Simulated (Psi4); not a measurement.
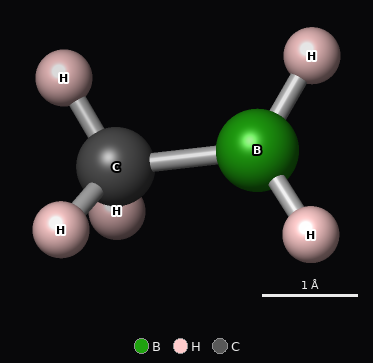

Figure 1. The structure (ball-and-stick view, seen at a tilt). Bond lengths as drawn: B–C 1.56 Å, B–H 1.17 Å and C–H 1.09 Å.

# Energy and gradient calculation, with input and output: CH$_{5}$B

- system: CH$_{5}$B
- method: HF/6-311+G**, RHF (Psi4 1.11)

The geometry comes from this level: GFN2-xTB.

The input (ch5b.dat)
```
memory 1.6 GB

molecule geom {
  0 1
  B
  H 1 1.170104
  H 1 1.170017 2 119.35786
  C 1 1.564883 3 120.56625 2 -177.75211
  H 4 1.092553 1 107.02663 3 93.3798
  H 4 1.087447 5 106.36746 1 122.80718
  H 4 1.088161 6 108.63147 5 -113.50737
  symmetry c1
}

set basis 6-311+G**
set reference rhf
set puream true
set e_convergence 1e-09
set d_convergence 1e-08
set scf_type pk

gradient("hf")
print_variables()
```

Machine: 1 thread of Intel Xeon (Granite Rapids), 192 GiB of memory available, shared host.

Launched with:
```bash
psi4 -i ch5b.dat -o ch5b.out -n 1
```

The program's output
```
Psi4 1.11 release

gradient() will perform analytic gradient computation.

   => Loading Basis Set <=

    Name: 6-311+G**
    Role: ORBITAL
    Keyword: BASIS

         ---------------------------------------------------------
                                   SCF
                              RHF Reference
                        1 Threads,   1525 MiB Core
         ---------------------------------------------------------

  ==> Geometry <==

    Molecular point group: c1
    Full point group: C1

    Geometry (in Angstrom), charge = 0, multiplicity = 1:

       Center              X                  Y                   Z               Mass
    ------------   -----------------  -----------------  -----------------  -----------------
         B           -0.034790408208     0.726353460718     0.419082564957    11.009305360000
         H           -0.034790408208     0.726353460718     1.589186564957     1.007825032230
         H           -0.034790408208     1.746110590144    -0.154533314593     1.007825032230
         C            0.018059845326    -0.627329075304    -0.364249577917    12.000000000000
         H            1.069681402789    -0.914892139888    -0.435465036746     1.007825032230
         H           -0.354444775365    -0.572661836992    -1.384442098194     1.007825032230
         H           -0.480646927190    -1.449969116671     0.144326158142     1.007825032230

  Running in c1 symmetry.

  Rotational constants: A =      3.27928  B =      0.71524  C =      0.65622 [cm^-1]
  Rotational constants: A =  98310.27478  B =  21442.32415  C =  19672.97310 [MHz]
  Nuclear repulsion =   31.931008171510548

  Charge       = 0
  Multiplicity = 1
  Electrons    = 16
  Nalpha       = 8
  Nbeta        = 8

  ==> Algorithm <==

  SCF Algorithm Type is PK.
  DIIS enabled.
  MOM disabled.
  Fractional occupation disabled.
  Guess Type is SAD.
  Energy threshold   = 1.00e-09
  Density threshold  = 1.00e-08
  Integral threshold = 1.00e-12

  ==> Primary Basis <==

  Basis Set: 6-311+G**
    Blend: 6-311+G**
    Number of shells: 40
    Number of basis functions: 74
    Number of Cartesian functions: 76
    Spherical Harmonics?: true
    Max angular momentum: 2

  ==> Integral Setup <==

  Using in-core PK algorithm.
   Calculation information:
      Number of atoms:                   7
      Number of AO shells:              40
      Number of primitives:             68
      Number of atomic orbitals:        76
      Number of basis functions:        74

      Integral cutoff                 1.00e-12
      Number of threads:                 1

  Performing in-core PK
  Using 7703400 doubles for integral storage.
  We computed 335970 shell quartets total.
  Whereas there are 336610 unique shell quartets.

  ==> DiskJK: Disk-Based J/K Matrices <==

    J tasked:                  Yes
    K tasked:                  Yes
    wK tasked:                  No
    Memory [MiB]:             1144
    Schwarz Cutoff:          1E-12

  Minimum eigenvalue in the overlap matrix is 9.2693180901E-04.
  Reciprocal condition number of the overlap matrix is 1.2015202621E-04.
    Using symmetric orthogonalization.

  ==> Pre-Iterations <==

  SCF Guess: Superposition of Atomic Densities via on-the-fly atomic UHF (no occupation information).

   -------------------------
    Irrep   Nso     Nmo
   -------------------------
     A         74      74
   -------------------------
    Total      74      74
   -------------------------

  ==> Iterations <==

                        Total Energy        Delta E     RMS |[F,P]|

   @RHF iter SAD:   -64.62728920502111   -6.46273e+01   0.00000e+00
   @RHF iter   1:   -65.37217744880684   -7.44888e-01   5.13320e-03 DIIS/ADIIS
   @RHF iter   2:   -65.44529853844742   -7.31211e-02   2.11276e-03 DIIS/ADIIS
   @RHF iter   3:   -65.45827081538907   -1.29723e-02   3.64822e-04 DIIS/ADIIS
   @RHF iter   4:   -65.45926374705235   -9.92932e-04   7.21252e-05 DIIS
   @RHF iter   5:   -65.45929985982458   -3.61128e-05   1.82877e-05 DIIS
   @RHF iter   6:   -65.45930254850292   -2.68868e-06   2.85964e-06 DIIS
   @RHF iter   7:   -65.45930262017738   -7.16745e-08   4.95503e-07 DIIS
   @RHF iter   8:   -65.45930262255305   -2.37567e-09   1.25007e-07 DIIS
   @RHF iter   9:   -65.45930262273713   -1.84073e-10   3.59460e-08 DIIS
   @RHF iter  10:   -65.45930262275500   -1.78773e-11   1.18315e-08 DIIS
   @RHF iter  11:   -65.45930262275721   -2.20268e-12   2.55765e-09 DIIS
  Energy and wave function converged.

  ==> Post-Iterations <==

    Orbital Energies [Eh]
    ---------------------

    Doubly Occupied:

       1A    -11.195274     2A     -7.594673     3A     -0.951207
       4A     -0.672369     5A     -0.571357     6A     -0.547339
       7A     -0.474730     8A     -0.466590

    Virtual:

       9A      0.052678    10A      0.055335    11A      0.078749
      12A      0.082367    13A      0.123526    14A      0.126607
      15A      0.136237    16A      0.145466    17A      0.200083
      18A      0.244834    19A      0.270754    20A      0.308972
      21A      0.330894    22A      0.353935    23A      0.376365
      24A      0.456564    25A      0.505238    26A      0.540680
      27A      0.588320    28A      0.593109    29A      0.595206
      30A      0.748635    31A      0.753405    32A      0.809066
      33A      0.820380    34A      0.851488    35A      0.921753
      36A      0.996216    37A      1.023254    38A      1.077014
      39A      1.276955    40A      1.309078    41A      1.457690
      42A      1.463700    43A      1.554103    44A      1.736339
      45A      1.787145    46A      1.838472    47A      1.894023
      48A      1.897571    49A      1.995174    50A      2.011208
      51A      2.070307    52A      2.143183    53A      2.217295
      54A      2.310412    55A      2.316426    56A      2.365105
      57A      2.455253    58A      2.558718    59A      2.607630
      60A      2.720517    61A      2.787435    62A      2.844902
      63A      2.869491    64A      2.882321    65A      2.944666
      66A      2.986224    67A      3.123900    68A      3.177872
      69A      3.191480    70A      4.032938    71A      4.228893
      72A      4.250918    73A     15.484264    74A     25.167920

    Final Occupation by Irrep:
              A
    DOCC [     8 ]
    NA   [     8 ]
    NB   [     8 ]

  @RHF Final Energy:   -65.45930262275721

   => Energetics <=

    Nuclear Repulsion Energy =             31.9310081715105483
    One-Electron Energy =                -149.8335449569360946
    Two-Electron Energy =                  52.4432341626683396
    Total Energy =                        -65.4593026227572068

Computation Completed

Properties will be evaluated at   0.000000,   0.000000,   0.000000 [a0]

Properties computed using the SCF density matrix

 Multipole Moments:

 ------------------------------------------------------------------------------------
     Multipole            Electronic (a.u.)      Nuclear  (a.u.)        Total (a.u.)
 ------------------------------------------------------------------------------------

 L = 1.  Multiply by 2.5417464519 to convert [e a0] to [Debye]
 Dipole X            :         -0.1603411            0.1878689            0.0275278
 Dipole Y            :          0.9913920           -1.1286695           -0.1372775
 Dipole Z            :          0.5525267           -0.6255227           -0.0729960
 Magnitude           :                                                    0.1578965

 ------------------------------------------------------------------------------------

	total time  =          1 seconds =       0.02 minutes

         ------------------------------------------------------------
                                   SCF GRAD
         ------------------------------------------------------------

  ==> Geometry <==

    Molecular point group: c1
    Full point group: C1

    Geometry (in Angstrom), charge = 0, multiplicity = 1:

       Center              X                  Y                   Z               Mass
    ------------   -----------------  -----------------  -----------------  -----------------
         B           -0.034790408208     0.726353460718     0.419082564957    11.009305360000
         H           -0.034790408208     0.726353460718     1.589186564957     1.007825032230
         H           -0.034790408208     1.746110590144    -0.154533314593     1.007825032230
         C            0.018059845326    -0.627329075304    -0.364249577917    12.000000000000
         H            1.069681402789    -0.914892139888    -0.435465036746     1.007825032230
         H           -0.354444775365    -0.572661836992    -1.384442098194     1.007825032230
         H           -0.480646927190    -1.449969116671     0.144326158142     1.007825032230

  Nuclear repulsion =   31.931008171510548

  ==> Basis Set <==

  Basis Set: 6-311+G**
    Blend: 6-311+G**
    Number of shells: 40
    Number of basis functions: 74
    Number of Cartesian functions: 76
    Spherical Harmonics?: true
    Max angular momentum: 2

  ==> DirectJKGrad: Integral-Direct SCF Gradients <==

    Gradient:                    1
    J tasked:                  Yes
    K tasked:                  Yes
    wK tasked:                  No
    Integrals threads:           1
    Schwarz Cutoff:          1E-12

  -Total Gradient:
     Atom            X                  Y                   Z
    ------   -----------------  -----------------  -----------------
       1        0.000032501025     0.009571120841     0.005603514494
       2       -0.000134723523    -0.001389633793    -0.011821239157
       3       -0.000218047962    -0.010962818960     0.004512854686
       4        0.003738446544     0.005416594508     0.003690922984
       5       -0.002167855743    -0.000572624936    -0.000513326559
       6       -0.000620779248    -0.000966866312    -0.000797541947
       7       -0.000629541094    -0.001095771348    -0.000675184502

	total time  =          0 seconds =       0.00 minutes

  Variable Map:
  ----------------------------------------------------------------------------
  "CURRENT ENERGY"           =>     -65.459302622757
  "CURRENT REFERENCE ENERGY" =>     -65.459302622757
  "DD SOLVATION ENERGY"      =>       0.000000000000
  "HF KINETIC ENERGY"        =>      65.490577868917
  "HF POTENTIAL ENERGY"      =>    -130.949880491674
  "HF TOTAL ENERGY"          =>     -65.459302622757
  "HF VIRIAL RATIO"          =>       1.999522446630
  "NUCLEAR REPULSION ENERGY" =>      31.931008171511
  "ONE-ELECTRON ENERGY"      =>    -149.833544956936
  "PCM POLARIZATION ENERGY"  =>       0.000000000000
  "PE ENERGY"                =>       0.000000000000
  "SCF ITERATION ENERGY"     =>     -65.459302622757
  "SCF ITERATIONS"           =>      11.000000000000
  "SCF TOTAL ENERGY"         =>     -65.459302622757
  "TWO-ELECTRON ENERGY"      =>      52.443234162668

  Array Variable Map:
  ----------------------------------------------------------------------------
  "CURRENT DIPOLE"           =>       0.027527751803 ... -0.072996025639 1 by 3
  "CURRENT GRADIENT"         =>       0.000032501025 ... -0.000675184502 7 by 3
  "HF TOTAL GRADIENT"        =>       0.000032501025 ... -0.000675184502 7 by 3
  "SCF DIPOLE"               =>       0.027527751803 ... -0.072996025639 1 by 3
  "SCF TOTAL ENERGIES"       =>     -64.627289205021 ... -65.459302622757 1 by 12
  "SCF TOTAL GRADIENT"       =>       0.000032501025 ... -0.000675184502 7 by 3

    Psi4 run time: 0:00:01.70
```

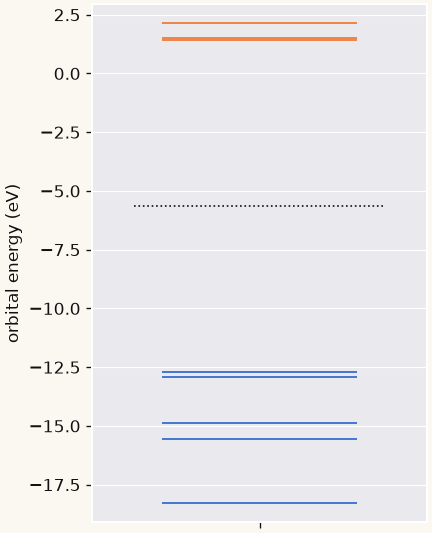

Figure 2. Orbital energies near the frontier; the dotted line parts filled from empty levels, and levels within 0.02 eV of each other stand side by side. Highest filled −12.70 eV, lowest empty 1.43 eV, 14.13 eV apart.

Summary

```tsv
quantity	value
outcome	converged
total energy	−65.459303 hartree
basis functions	74
largest force	0.612 eV/Å
HOMO	−12.70 eV
LUMO	1.43 eV
dipole moment	0.40 D
wall time	2.5 s
peak memory	0.24 GiB
```
